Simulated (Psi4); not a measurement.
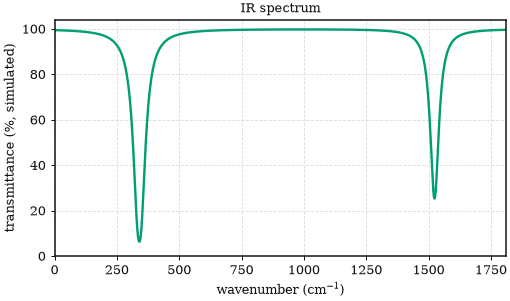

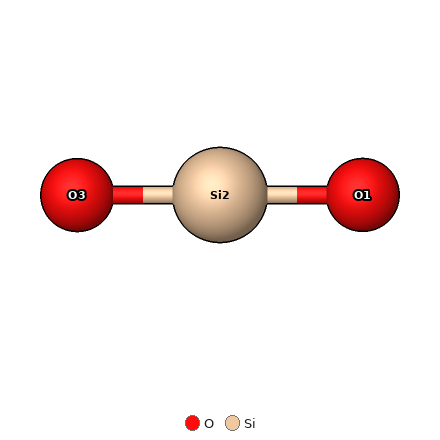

Infrared spectrum of SiO₂, SMILES O=[Si]=O. Unscaled harmonic wavenumbers and double-harmonic intensities, HF/cc-pVDZ with Psi4 1.11, at a geometry relaxed at this level, isolated molecule. Modes within 2 cm⁻¹ of each other count as one line, with their intensities summed. Lorentzian lines of 30 cm⁻¹ full width. Close modes add up in the curve.

> List the modes.

| cm⁻¹ | km/mol |
| --- | --- |
| 340.2 (×2) | 256.7 |
| 1060.9 | 0.0 |
| 1523.9 | 127.7 |

Note: double-zeta basis; Hartree-Fock puts harmonic wavenumbers well above measured bands, often by about a tenth and by far more where static correlation matters.

Cost: the Psi4 run behind this (3 atoms in its input) took 26 s on one thread of Intel Xeon Platinum 8259CL (Skylake/Cascade Lake). The host was shared, so the time is rough.
